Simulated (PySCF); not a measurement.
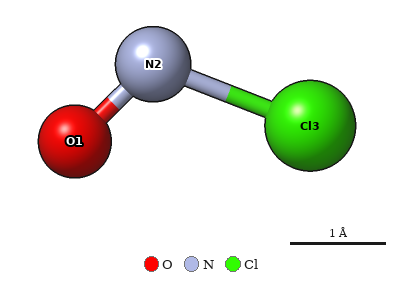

Starting structure of NOCl. A ball-and-stick model, seen face on.

The start comes from GFN2-xTB. Its atoms were then displaced at random by about 0.01 Å.

The calculation used PBE0-D3(BJ)/def2-SVP geometry optimisation, gas phase in PySCF 2.14.0, density-fitted response routines.

```xyz
3

O    -1.1027   -0.3252    0.0018
N    -0.2694    0.4797   -0.0143
Cl    1.3781   -0.1894   -0.0067
```

> What does the optimiser find from here?

After 4 geometry steps the energy has fallen by 15.1 kJ/mol. The atom that moves furthest after the best rigid fit is Cl3 (0.11 Å). By element the largest moves are Cl 0.11 Å, N 0.07 Å, O 0.04 Å. Among the contacts that change: N2–Cl3 1.778 → 1.961 Å, O1–N2 1.159 → 1.130 Å.

The structure at the end:

```xyz
3

O    -1.1405   -0.3128    0.0017
N    -0.3429    0.4877   -0.0142
Cl    1.4894   -0.2099   -0.0067
```

After the run, drawn alike:

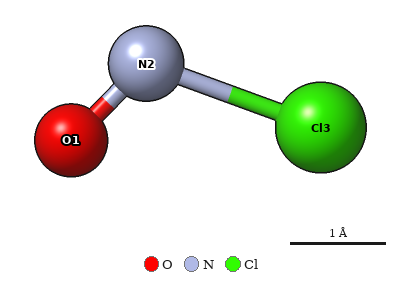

Time and hardware: the PBE0-D3(BJ)/def2-SVP geometry optimisation behind this (3 atoms in its input) needed 3.1 s of wall time on one thread of Arm Neoverse V1, with a peak memory of 0.26 GiB. The host was shared, so the time is rough.
